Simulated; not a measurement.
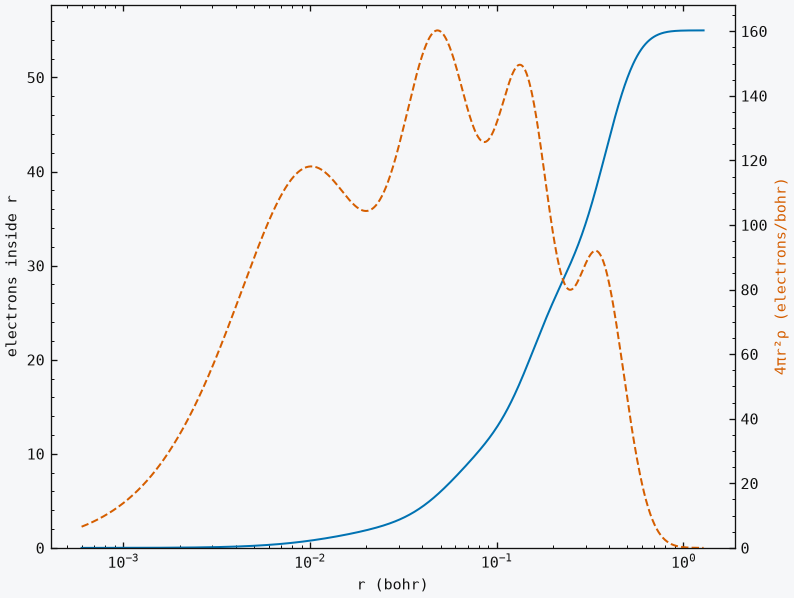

System: Po²⁹⁺ (Z = 84, 55 electrons), configuration [Kr] 4d10 4f9. Method: scalar-relativistic Kohn-Sham, PW91, spin-unpolarised, spherical densities, finite nucleus; computed with the in-house radial solver.

```
Z 84
configuration [Kr] 4d10 4f9
relativity scalar-relativistic
functional pw91,pw91
spin unpolarised
nucleus finite rms 5.5628 fm
c 137.035999084
```

The plot shows the number of electrons inside radius r (solid) and the radial density 4πr²ρ (dashed).

Question: What does the plot show?

Answer: The count levels off at 55 electrons. Half of them lie within 0.215 bohr, 90 % within 0.491 bohr and 99 % within 0.714 bohr. The radial density has minima at 0.0199, 0.0859 and 0.247 bohr, where the count stands at 1.9, 11.0 and 30.1; these part the shells that the density resolves.

Timing: the run behind this needed 0.15 s of wall time on one thread (processor not recorded).
